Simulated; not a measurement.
# TlZn2: a trial structure relaxed, part 2 of 2

Aim: relax TlZn2 from this start, AlB2 type (P6/mmm, No. 191), and see where it ends.

DFT PBE, scalar-relativistic, plane waves, PAW.

## 4. The relaxation

input.yaml

```yaml
crystal:
  lattice:
    - [4.4314933683, 0.0, 0.0]
    - [-2.2157466841, 3.8377858336, 0.0]
    - [0.0, 0.0, 3.9436001124]
  atoms:
    - { symbol: Zn, position: [0.3333333333, 0.6666666667, 0.5] }
    - { symbol: Zn, position: [0.6666666667, 0.3333333333, 0.5] }
    - { symbol: Tl, position: [0.0, 0.0, 0.0] }
basis:
  ecutwfc: 420
kpoints:
  mp_grid: { grid: [12, 12, 12] }
hamiltonian:
  xc: pbe
scf:
  occupations: { method: gaussian, width: 0.1 }
output:
  forces: true
  stress: true
  eigenvalues: true
relax:
  adjacent_minimum: "off"
  f_tol: 0.01
  max_steps: 80
  cell: { stress_tol: 0.05 }
```

On the command line:

```bash
$ dft run input.yaml --threads 1 --pin off --max-ram 2560MiB --backend cpu --events-out ev --progress --plain --runs-dir out
```

Output:

```text
Warning: RAYON_NUM_THREADS=1 ignored (pool sized by the plan → 1); use --threads N
Engine: dft, x86_64-unknown-linux-gnu
Pseudopotentials: kind: paw
Pseudopotential: Zn, paw, valence charge 12, recommended cutoff 420 eV (normal), Zn.paw
Pseudopotential: Tl, paw, valence charge 13, recommended cutoff 420 eV (normal), Tl.paw
Functional definition: PBE
  parameter kappa = 0.804
  parameter beta = 0.06672455060314922
  exchange = pbe_x(kappa = kappa, mu = beta*pi^2/3)
  correlation = pbe_c(beta = beta)
Crystal: 3 atoms, lattice volume = 67.069 Å³
Basis set: ecut = 420 eV, 1339 PW (Γ), exchange–correlation on 60×60×54 points (8 copies of the dense FFT grid, shifted against one another)
Bands: 23, of which v1, the nominal top of the filled ones, is band 19 counted from 1 (18 counted from 0)
Symmetry: 24 space group operations
Space group: P6/mmm (ITA 191), of the structure as read, at distance tolerance 4.1e-5 Å
k-points: 133 of 1728
Non-local potential: Zn, projectors of the file, l = 0: 2, l = 1: 2, l = 2: 3, l = 3: 1
Non-local potential: Tl, projectors of the file, l = 0: 2, l = 1: 2, l = 2: 2, l = 3: 1
PAW form: soft (Blöchl's): semilocal exchange-correlation on the pseudo side does not see the compensation charge
PAW one-centre angular grid: Zn, 590 points (default); XC on 64 Gauss nodes
PAW one-centre angular grid: Tl, 590 points (default); XC on 64 Gauss nodes
Initial density: superposition of atomic densities (neutral atoms: chi_scale 0, normalization atom), corrected by the library's trained network
Initial wavefunctions: pseudopotential atomic-orbital guess
Functional: x = pbe(κ = 0.804, μ = 0.2195149727645171), c = pbe(β = 0.06672455060314922)
SCF iter   1: F=—  HF=-18081.735438 eV  |F-HF|=—  |Δ(HF+E_count)|=         —  Δρ=1.96e-3  dr2=2.15e-3  ethr=1.77e-3  ⟨swp⟩=5.5  Hψ=14007  notcnv=0
preconditioner: auto → Kerker (q_TF=auto, 2.471 Å⁻¹)  [metal: Δε(μ)=0.022 eV  Ē_g=11.153 eV  σ=0.100 eV  W_gap=0.12  n_scr=20 (ndim 8)  ℏωp=27.6 eV  f_vac=0.000  D(μ)=1.29/eV (n_scr^D=8)]
SCF iter   2: F=—  HF=-18081.733358 eV  |F-HF|=—  |Δ(HF+E_count)|=   2.08e-3  Δρ=9.20e-4  dr2=8.13e-4  ethr=5.82e-6  ⟨swp⟩=2.0  Hψ=6023  notcnv=0
SCF iter   3: F=—  HF=-18081.733311 eV  |F-HF|=—  |Δ(HF+E_count)|=   4.62e-5  Δρ=7.46e-4  dr2=4.45e-4  ethr=2.20e-6  ⟨swp⟩=2.0  Hψ=4374  notcnv=0
SCF iter   4: F=—  HF=-18081.733288 eV  |F-HF|=—  |Δ(HF+E_count)|=   2.33e-5  Δρ=1.70e-4  dr2=4.09e-5  ethr=1.20e-6  ⟨swp⟩=2.7  Hψ=5123  notcnv=0
SCF iter   5: F=—  HF=-18081.733273 eV  |F-HF|=—  |Δ(HF+E_count)|=   1.51e-5  Δρ=8.94e-5  dr2=6.17e-6  ethr=1.11e-7  ⟨swp⟩=2.5  Hψ=5178  notcnv=0
SCF iter   6: F=—  HF=-18081.733272 eV  |F-HF|=—  |Δ(HF+E_count)|=   5.42e-7  Δρ=1.99e-5  dr2=3.27e-7  ethr=1.67e-8  ⟨swp⟩=2.0  Hψ=4797  notcnv=0
SCF iter   7: F=-18081.733272 eV  HF=-18081.733272 eV  |F-HF|=4.25e-8  |Δ(HF+E_count)|=   6.93e-8  Δρ=1.22e-5  dr2=8.69e-8  ethr=2.70e-10  ⟨swp⟩=5.4  Hψ=12189  notcnv=0
SCF 1 converged in 7 iterations: F = -18081.733272 eV  dr2 = 8.69e-8
relax step   1: F+E_penalty+E_count = -18081.73327245 eV  Δ(F+E_penalty+E_count) = +0.000e0 eV  max|allowed force component| = 7.710e-17 eV/Å  Δτ_max = 0.0000 Å  P = -0.007 GPa  Ω = 67.069 Å³  (7 SCF iters, dr2 threshold 1.00e-7 eV, accepted)
Crystal: 3 atoms, lattice volume = 66.850 Å³
Basis set: ecut = 420 eV, 1315 PW (Γ), exchange–correlation on 60×60×54 points (8 copies of the dense FFT grid, shifted against one another)
Initial density: handed on by an earlier stage of this run
Initial wavefunctions: those handed on with the density
iter 1 solved again at ethr=7.81e-8 eV; its pass at ethr=3.10e-3 eV (dr2=2.89e-5 eV) is discarded
SCF iter   1: F=—  HF=-18081.734881 eV  |F-HF|=—  |Δ(HF+E_count)|=         —  Δρ=1.74e-4  dr2=1.71e-5  ethr=7.81e-8  ⟨swp⟩=3.0  Hψ=18434  notcnv=0
preconditioner: auto → Kerker (q_TF=auto, 2.472 Å⁻¹)  [metal: Δε(μ)=0.006 eV  Ē_g=11.156 eV  σ=0.100 eV  W_gap=0.03  n_scr=20 (ndim 8)  ℏωp=27.6 eV  f_vac=0.000  D(μ)=1.23/eV (n_scr^D=8)]
SCF iter   2: F=—  HF=-18081.734869 eV  |F-HF|=—  |Δ(HF+E_count)|=   1.27e-5  Δρ=1.14e-4  dr2=8.12e-6  ethr=4.62e-8  ⟨swp⟩=1.0  Hψ=3059  notcnv=0
SCF iter   3: F=-18081.734869 eV  HF=-18081.734870 eV  |F-HF|=8.23e-8  |Δ(HF+E_count)|=   9.34e-7  Δρ=1.73e-5  dr2=2.27e-7  ethr=8.11e-10  ⟨swp⟩=3.3  Hψ=12413  notcnv=0
SCF 2 converged in 3 iterations: F = -18081.734869 eV  dr2 = 2.27e-7
relax step   2: F+E_penalty+E_count = -18081.73486944 eV  Δ(F+E_penalty+E_count) = -1.597e-3 eV  max|allowed force component| = 1.604e-16 eV/Å  Δτ_max = 0.0000 Å  P = +0.011 GPa  Ω = 66.850 Å³  energy of the carried Pulay correction = +7.628e-5 eV  (3 SCF iters, dr2 threshold 3.00e-7 eV, accepted)
Crystal: 3 atoms, lattice volume = 66.072 Å³
Basis set: ecut = 420 eV, 1303 PW (Γ), exchange–correlation on 60×60×54 points (8 copies of the dense FFT grid, shifted against one another)
iter 1 solved again at ethr=1.67e-6 eV; its pass at ethr=3.10e-3 eV (dr2=6.20e-4 eV) is discarded
SCF iter   1: F=—  HF=-18081.735546 eV  |F-HF|=—  |Δ(HF+E_count)|=         —  Δρ=9.16e-4  dr2=4.39e-4  ethr=1.67e-6  ⟨swp⟩=3.2  Hψ=22061  notcnv=0
preconditioner: auto → Kerker (q_TF=auto, 2.477 Å⁻¹)  [metal: Δε(μ)=0.051 eV  Ē_g=11.170 eV  σ=0.100 eV  W_gap=0.27  n_scr=20 (ndim 8)  ℏωp=27.8 eV  f_vac=0.000  D(μ)=1.15/eV (n_scr^D=8)]
SCF iter   2: F=—  HF=-18081.735542 eV  |F-HF|=—  |Δ(HF+E_count)|=   3.48e-6  Δρ=5.11e-4  dr2=1.98e-4  ethr=1.19e-6  ⟨swp⟩=2.0  Hψ=4627  notcnv=0
SCF iter   3: F=—  HF=-18081.735565 eV  |F-HF|=—  |Δ(HF+E_count)|=   2.31e-5  Δρ=3.94e-4  dr2=6.06e-5  ethr=5.35e-7  ⟨swp⟩=2.0  Hψ=4790  notcnv=0
SCF iter   4: F=—  HF=-18081.735535 eV  |F-HF|=—  |Δ(HF+E_count)|=   3.02e-5  Δρ=9.15e-5  dr2=6.94e-6  ethr=1.64e-7  ⟨swp⟩=2.8  Hψ=6538  notcnv=0
SCF iter   5: F=—  HF=-18081.735534 eV  |F-HF|=—  |Δ(HF+E_count)|=   5.69e-7  Δρ=2.14e-5  dr2=4.83e-7  ethr=1.88e-8  ⟨swp⟩=2.0  Hψ=5509  notcnv=0
SCF iter   6: F=-18081.735534 eV  HF=-18081.735534 eV  |F-HF|=1.54e-8  |Δ(HF+E_count)|=   3.38e-8  Δρ=8.87e-6  dr2=7.75e-8  ethr=8.11e-10  ⟨swp⟩=6.9  Hψ=14949  notcnv=0
SCF 3 converged in 6 iterations: F = -18081.735534 eV  dr2 = 7.75e-8
relax step   3: F+E_penalty+E_count = -18081.73553434 eV  Δ(F+E_penalty+E_count) = -6.649e-4 eV  max|allowed force component| = 1.079e-16 eV/Å  Δτ_max = 0.0000 Å  P = +0.007 GPa  Ω = 66.072 Å³  energy of the carried Pulay correction = +3.421e-4 eV  (6 SCF iters, dr2 threshold 3.00e-7 eV, accepted)
Crystal: 3 atoms, lattice volume = 66.315 Å³
iter 1 solved again at ethr=1.17e-7 eV; its pass at ethr=3.10e-3 eV (dr2=4.33e-5 eV) is discarded
SCF iter   1: F=—  HF=-18081.736961 eV  |F-HF|=—  |Δ(HF+E_count)|=         —  Δρ=3.05e-4  dr2=5.13e-5  ethr=1.17e-7  ⟨swp⟩=3.6  Hψ=21246  notcnv=0
preconditioner: auto → Kerker (q_TF=auto, 2.475 Å⁻¹)  [metal: Δε(μ)=0.022 eV  Ē_g=11.170 eV  σ=0.100 eV  W_gap=0.13  n_scr=20 (ndim 8)  ℏωp=27.7 eV  f_vac=0.000  D(μ)=1.07/eV (n_scr^D=8)]
SCF iter   2: F=—  HF=-18081.736953 eV  |F-HF|=—  |Δ(HF+E_count)|=   8.39e-6  Δρ=1.68e-4  dr2=2.28e-5  ethr=1.17e-7  ⟨swp⟩=2.0  Hψ=4431  notcnv=0
SCF iter   3: F=—  HF=-18081.736955 eV  |F-HF|=—  |Δ(HF+E_count)|=   2.13e-6  Δρ=1.31e-4  dr2=7.18e-6  ethr=6.17e-8  ⟨swp⟩=2.0  Hψ=4788  notcnv=0
SCF iter   4: F=—  HF=-18081.736952 eV  |F-HF|=—  |Δ(HF+E_count)|=   3.45e-6  Δρ=3.23e-5  dr2=8.67e-7  ethr=1.94e-8  ⟨swp⟩=2.2  Hψ=5196  notcnv=0
SCF iter   5: F=-18081.736951 eV  HF=-18081.736952 eV  |F-HF|=9.85e-9  |Δ(HF+E_count)|=   7.61e-8  Δρ=5.96e-6  dr2=4.62e-8  ethr=8.11e-10  ⟨swp⟩=6.9  Hψ=15573  notcnv=0
SCF 4 converged in 5 iterations: F = -18081.736951 eV  dr2 = 4.62e-8
relax step   4: F+E_penalty+E_count = -18081.73695150 eV  Δ(F+E_penalty+E_count) = -1.417e-3 eV  max|allowed force component| = 1.712e-16 eV/Å  Δτ_max = 0.0000 Å  P = +0.001 GPa  Ω = 66.315 Å³  energy of the carried Pulay correction = +2.591e-4 eV  (5 SCF iters, dr2 threshold 3.00e-7 eV, accepted)
Crystal: 3 atoms, lattice volume = 66.414 Å³
iter 1 solved again at ethr=2.44e-7 eV; its pass at ethr=3.10e-3 eV (dr2=9.03e-5 eV) is discarded
SCF iter   1: F=—  HF=-18081.737066 eV  |F-HF|=—  |Δ(HF+E_count)|=         —  Δρ=1.43e-4  dr2=1.19e-5  ethr=2.44e-7  ⟨swp⟩=3.0  Hψ=18536  notcnv=0
preconditioner: auto → Kerker (q_TF=auto, 2.475 Å⁻¹)  [metal: Δε(μ)=0.034 eV  Ē_g=11.166 eV  σ=0.100 eV  W_gap=0.19  n_scr=20 (ndim 8)  ℏωp=27.7 eV  f_vac=0.000  D(μ)=1.06/eV (n_scr^D=8)]
SCF iter   2: F=—  HF=-18081.737057 eV  |F-HF|=—  |Δ(HF+E_count)|=   9.67e-6  Δρ=7.74e-5  dr2=5.42e-6  ethr=3.22e-8  ⟨swp⟩=2.0  Hψ=4461  notcnv=0
SCF iter   3: F=—  HF=-18081.737057 eV  |F-HF|=—  |Δ(HF+E_count)|=   2.11e-7  Δρ=6.22e-5  dr2=1.76e-6  ethr=1.47e-8  ⟨swp⟩=2.0  Hψ=4781  notcnv=0
SCF iter   4: F=—  HF=-18081.737056 eV  |F-HF|=—  |Δ(HF+E_count)|=   8.09e-7  Δρ=1.73e-5  dr2=2.40e-7  ethr=4.75e-9  ⟨swp⟩=2.0  Hψ=4762  notcnv=0
SCF iter   5: F=-18081.737056 eV  HF=-18081.737056 eV  |F-HF|=2.32e-9  |Δ(HF+E_count)|=   2.67e-8  Δρ=3.17e-6  dr2=1.21e-8  ethr=8.39e-11  ⟨swp⟩=3.9  Hψ=14780  notcnv=0
SCF 5 converged in 5 iterations: F = -18081.737056 eV  dr2 = 1.21e-8
relax step   5: F+E_penalty+E_count = -18081.73705590 eV  Δ(F+E_penalty+E_count) = -1.044e-4 eV  max|allowed force component| = 1.480e-16 eV/Å  Δτ_max = 0.0000 Å  P = +0.009 GPa  Ω = 66.414 Å³  energy of the carried Pulay correction = +2.258e-4 eV  (5 SCF iters, dr2 threshold 3.10e-8 eV, accepted)
Initial wavefunctions: pseudopotential atomic-orbital guess (no wavefunctions were taken with the density)
iter 1 solved again at ethr=7.16e-8 eV; its pass at ethr=3.10e-3 eV (dr2=2.65e-5 eV) is discarded
SCF iter   1: F=—  HF=-18081.736707 eV  |F-HF|=—  |Δ(HF+E_count)|=         —  Δρ=1.66e-4  dr2=5.28e-7  ethr=7.16e-8  ⟨swp⟩=2.7  Hψ=21608  notcnv=0
SCF iter   2: F=—  HF=-18081.736802 eV  |F-HF|=—  |Δ(HF+E_count)|=   9.46e-5  Δρ=8.71e-5  dr2=2.84e-7  ethr=1.43e-9  ⟨swp⟩=2.0  Hψ=4698  notcnv=0
SCF iter   3: F=—  HF=-18081.736834 eV  |F-HF|=—  |Δ(HF+E_count)|=   3.26e-5  Δρ=2.57e-5  dr2=1.71e-8  ethr=7.69e-10  ⟨swp⟩=2.0  Hψ=4477  notcnv=0
SCF iter   4: F=—  HF=-18081.736838 eV  |F-HF|=—  |Δ(HF+E_count)|=   3.17e-6  Δρ=2.10e-6  dr2=1.46e-9  ethr=4.62e-11  ⟨swp⟩=2.0  Hψ=5191  notcnv=0
SCF iter   5: F=—  HF=-18081.736838 eV  |F-HF|=—  |Δ(HF+E_count)|=   1.59e-8  Δρ=7.19e-7  dr2=3.54e-10  ethr=3.94e-12  ⟨swp⟩=2.0  Hψ=4546  notcnv=0
SCF iter   6: F=—  HF=-18081.736838 eV  |F-HF|=—  |Δ(HF+E_count)|=  7.39e-10  Δρ=1.96e-7  dr2=5.79e-11  ethr=1.00e-12  ⟨swp⟩=2.7  Hψ=5438  notcnv=0
SCF iter   7: F=-18081.736838 eV  HF=-18081.736838 eV  |F-HF|=7.28e-12  |Δ(HF+E_count)|=  3.64e-12  Δρ=1.04e-7  dr2=1.05e-11  ethr=1.00e-12  ⟨swp⟩=5.0  Hψ=13113  notcnv=0
SCF 6 converged in 7 iterations: F = -18081.736838 eV  dr2 = 1.05e-11
relax step   6: F+E_penalty+E_count = -18081.73683762 eV  Δ(F+E_penalty+E_count) = +2.183e-4 eV  max|allowed force component| = 1.326e-16 eV/Å  Δτ_max = 0.0000 Å  P = +0.007 GPa  Ω = 66.414 Å³  stress off target by 1.48e-2 GPa  SCF on the basis re-selected at this cell (its energy is not comparable with the rows above)  (7 SCF iters)
basis re-selected at this cell: Δ(F+E_penalty+E_count) = +2.183e-4 eV, ΔP = -0.002 GPa vs the last step (what re-selecting the basis moved, of the pressure what is left beyond the Pulay correction that the steps carried, after the strain that the cell walked since its last selection, with what the two solves' SCF thresholds leave and, on support functions, any second-order correction that the steps lacked; it is no measure of the basis error at this ecutwfc). This SCF's stress stands 1.48e-2 GPa from its target on what of the cell is left free (relax.cell.stress_tol is 5.00e-2 GPa) and its largest allowed force component is 1.33e-16 eV/Å (relax.f_tol is 1.00e-2 eV/Å): within both
SCF converged after 7 iterations
Free energy (F): -18081.736838 eV
Harris-Foulkes:  -18081.736838 eV  (|F-HF|=7.28e-12)
Internal energy: -18081.731521 eV  (E = F + TS)
E sigma→0 (E₀):  -18081.734179 eV
Entropy (-TS):   -0.005317 eV (-1.772 meV/atom)
Fermi energy:    8.981666 eV
--- Per-component energies (eV) ---
  E_band       = 50.579436
  E_kinetic    = 594.363109
  E_local      = -4365.662969  (includes V_loc(G=0)·N_el)
  E_nonlocal   = 1539.066222
  E_hartree    = 1792.905979
  E_xc         = -504.471998
  E_vxc        = -244.982681  (∫ρ·V_xc dr)
  E_paw        = -13814.774563  (= ΣΔE_a)
  E_vpaw       = -1058.015501  (= ΣTr[D̂ρ^β])
  E_aug_tail   = -0.000742  (compensation charges beyond the density's cutoff)
  E_ewald      = -3323.156558
  E_smearing   = -0.005317  (= −TS)
  E_closure    = 0.000000  (closes the sum)
  Σ components = -18081.736838   (vs F -18081.736838, Δ=0.00e0)
--- Forces (eV/Å), atoms counted from 1 ---
  atom   1  Zn    -0.00000000     0.00000000    -0.00000000
  atom   2  Zn     0.00000000    -0.00000000     0.00000000
  atom   3  Tl     0.00000000     0.00000000     0.00000000
  max |Σ_I F_I| component: 1.85e-17 eV/Å
--- Stress (GPa, compression-positive) ---
        0.014785      -0.000000       0.000000
       -0.000000       0.014785       0.000000
        0.000000       0.000000      -0.009791
  P = ⅓ Tr σ = 0.0066 GPa (0.066 kbar)
--- Band table (eV; the first three rows and the last of 133) ---
  k-point 0: bands = ["-2.4121", "-2.3055", "-2.3055", "-2.2463", "-2.2463", "-0.3658", "1.6237", "1.7330", "1.7330", "1.7567", "1.7567", "1.8536", "1.8536", "2.0674", "2.1228", "2.1228", "8.4747", "10.2954", "11.0194", "11.0194", "11.2555", "11.2555", "11.6060"]
  k-point 1: bands = ["-2.3966", "-2.3055", "-2.3055", "-2.2539", "-2.2539", "-0.2963", "1.6283", "1.7332", "1.7332", "1.7566", "1.7566", "1.8592", "1.8592", "2.0741", "2.1197", "2.1197", "7.9570", "10.5375", "11.1060", "11.1060", "11.2907", "11.2907", "11.6651"]
  k-point 2: bands = ["-2.3548", "-2.3054", "-2.3054", "-2.2745", "-2.2745", "-0.0881", "1.6433", "1.7339", "1.7339", "1.7561", "1.7561", "1.8747", "1.8747", "2.0925", "2.1109", "2.1109", "6.9055", "10.9321", "11.3622", "11.3622", "11.3910", "11.3910", "11.8432"]
  k-point 132: bands = ["-2.4093", "-2.4093", "-2.2575", "-2.2575", "-2.1338", "1.3376", "1.3452", "1.6098", "1.6098", "1.8198", "1.8198", "2.1209", "2.1209", "2.1530", "2.3949", "4.5015", "6.2528", "6.2528", "6.5304", "8.0838", "8.0838", "15.9161", "17.2088"]
--- Relaxed structure (5 steps of the walk, 5 accepted, 1 SCFs on fresh bases) ---
  F+E_penalty+E_count = -18081.73683762 eV   max|allowed force component| = 1.326e-16 eV/Å   (the final SCF, on the basis selected at the relaxed cell)
  cell:  # Å, volume = 66.4138 Å³
    - [4.465022378431517, -2.9085826012649857e-11, -9.104701923203927e-30]
    - [-2.232511189190569, 3.8668228082022518, 1.208891167527798e-18]
    - [-1.0717643613700239e-32, 1.2422223518452414e-18, 3.846628873641963]
  atoms:
    - { symbol: Zn, position: [0.33333333333333337, 0.6666666666666667, 0.5000000000000002] }
    - { symbol: Zn, position: [0.6666666666666667, 0.3333333333333333, 0.5000000000000002] }
    - { symbol: Tl, position: [-9.411683500107478e-34, -2.453408792026245e-34, -9.273015376718553e-69] }
```

Wall time 33 s (1 thread of Intel Xeon 6975P-C (Granite Rapids), shared host); peak memory 0.49 GiB.

Relaxation path:

| step | E - E(step 1) (eV/cell) | largest force component (eV/Å) | pressure (GPa) | volume (Å³) |
| --- | --- | --- | --- | --- |
| 1 | 0.0000 | 0.0000 | -0.01 | 67.07 |
| 2 | -0.0016 | 0.0000 | 0.01 | 66.85 |
| 3 | -0.0023 | 0.0000 | 0.01 | 66.07 |
| 4 | -0.0037 | 0.0000 | 0.00 | 66.31 |
| 5 | -0.0038 | 0.0000 | 0.01 | 66.41 |
| 6 | -0.0036 | 0.0000 | 0.01 | 66.41 |

Step 1 is the start. Step 6 repeats the geometry before it on a plane-wave basis chosen anew for that cell, so its energy need not be comparable with the rows above.

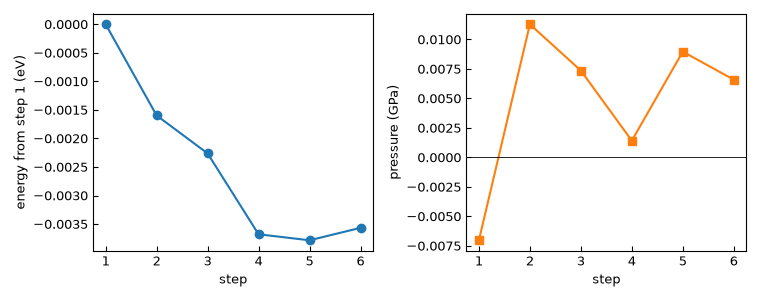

Energy and pressure along the relaxation.

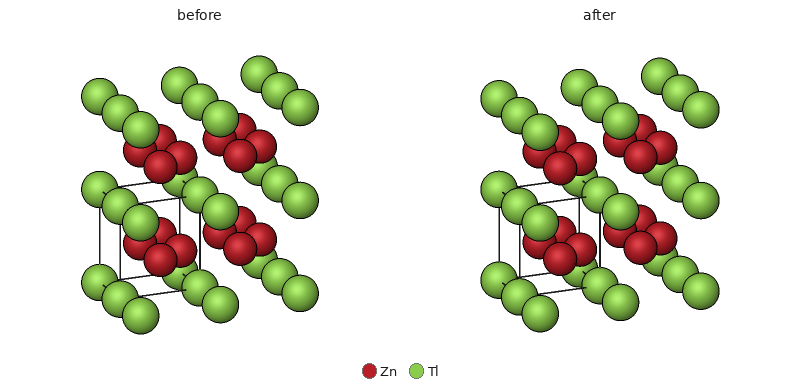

Before and after, at one scale.

|  | before | after | change |
| --- | --- | --- | --- |
| a (Å) | 4.431 | 4.465 | +0.8 % |
| b (Å) | 4.431 | 4.465 | +0.8 % |
| c (Å) | 3.944 | 3.847 | -2.5 % |
| volume (Å³/atom) | 22.36 | 22.14 | -1.0 % |
| shortest distance (Å) | 2.559 | 2.578 | +0.8 % |
| space group (0.01 Å) | P6/mmm | P6/mmm | same |

The run keeps the 24 symmetry operations of the start, so it could not have lowered the symmetry.

## 5. Changing settings: ecutwfc 600 eV, n_extra_bands 16

input.yaml

```yaml
crystal:
  lattice:
    - [4.4650223784, 0.0, 0.0]
    - [-2.2325111892, 3.8668228082, 0.0]
    - [0.0, 0.0, 3.8466288736]
  atoms:
    - { symbol: Zn, position: [0.3333333333, 0.6666666667, 0.5] }
    - { symbol: Zn, position: [0.6666666667, 0.3333333333, 0.5] }
    - { symbol: Tl, position: [0.0, 0.0, 0.0] }
basis:
  ecutwfc: "600 eV"
kpoints:
  mp_grid: { grid: [12, 12, 12] }
hamiltonian:
  xc: pbe
scf:
  occupations: { method: gaussian, width: 0.1 }
  n_extra_bands: 16
output:
  forces: true
  eigenvalues: true
  stress: true
```

On the command line:

```bash
$ dft run input.yaml --threads 1 --pin off --max-ram 2560MiB --backend cpu --events-out ev --progress --plain --runs-dir out
```

Output (excerpt; [...] marks lines left out):

```text
Warning: RAYON_NUM_THREADS=1 ignored (pool sized by the plan → 1); use --threads N
scf.n_extra_bands = 16 over 19 filled bands (N_el = 37.0): the run solves 35 bands
[...]
[... 4 set-up lines as earlier in the session ...]
[...]
Crystal: 3 atoms, lattice volume = 66.414 Å³
Basis set: ecut = 600 eV, 2217 PW (Γ), exchange–correlation on 72×72×64 points (8 copies of the dense FFT grid, shifted against one another)
Bands: 35, of which v1, the nominal top of the filled ones, is band 19 counted from 1 (18 counted from 0)
[... 1 set-up line as earlier in the session ...]
Space group: P6/mmm (ITA 191), of the structure as read, at distance tolerance 4.0e-5 Å
k-points: 133 of 1728
[...]
SCF iter   1: F=—  HF=-18081.742485 eV  |F-HF|=—  |Δ(HF+E_count)|=         —  Δρ=2.16e-3  dr2=2.93e-3  ethr=1.77e-3  ⟨swp⟩=6.6  Hψ=24589  notcnv=0  defer=666
[...]
SCF iter   8: F=-18081.741355 eV  HF=-18081.741355 eV  |F-HF|=2.13e-9  |Δ(HF+E_count)|=   4.19e-8  Δρ=3.91e-6  dr2=1.46e-8  ethr=2.70e-10  ⟨swp⟩=11.8  Hψ=26286  notcnv=0
[...]
SCF converged after 8 iterations
Free energy (F): -18081.741355 eV
[...]
E sigma→0 (E₀):  -18081.738698 eV
Entropy (-TS):   -0.005315 eV (-1.772 meV/atom)
Fermi energy:    8.980691 eV
[...]
--- Forces (eV/Å), atoms counted from 1 ---
  atom   1  Zn     0.00000000    -0.00000000    -0.00000000
  atom   2  Zn    -0.00000000     0.00000000     0.00000000
  atom   3  Tl    -0.00000000     0.00000000    -0.00000000
[...]
--- Stress (GPa, compression-positive) ---
        0.007366       0.000000       0.000000
        0.000000       0.007366       0.000000
        0.000000       0.000000      -0.011571
  P = ⅓ Tr σ = 0.0011 GPa (0.011 kbar)
--- Band table (eV; the first three rows and the last of 133) ---
[...]
```

It took 12 s on 1 thread of Intel Xeon 6975P-C (Granite Rapids), shared host; peak memory 0.66 GiB.

```tsv
run	ending	energy change	pressure (GPa)	gap (eV)	force (eV/Å)	cycles	time
step 4	converged	0	0.0	0.00	0.00	-	33 s
variant	converged	-1.5 meV/atom	0.0	0.00	0.00	8	12 s
```

Changing the cutoff and band count moves the energy by -1.5 meV/atom. More plane waves (600 against 420 eV) lower the energy, so the reference carries about that much basis error.

## 6. Results

This closing draws on all 2 parts. Changes of volume or cell count from the first structure of part 1.

Formation energies count from the elements, computed with the same settings in runs not shown here.

```
                          quantity                                                                       value
                              cell  a = 4.465 Å, b = 4.465 Å, c = 3.847 Å, α = 90.00°, β = 90.00°, γ = 120.00°
                       space group                                                            P6/mmm (No. 191)
                            volume                                                               22.14 Å³/atom
                   gap on the mesh                                                                none (metal)
formation energy from the elements                                                              +0.159 eV/atom
```

In words: The space group stayed P6/mmm, and from the first guess the volume went from 17.89 to 22.14 Å³/atom. The formation energy of +0.16 eV/atom is positive, so the elements lie lower than this structure; another structure of the compound can lie lower. Spin-orbit coupling is left out for Tl.
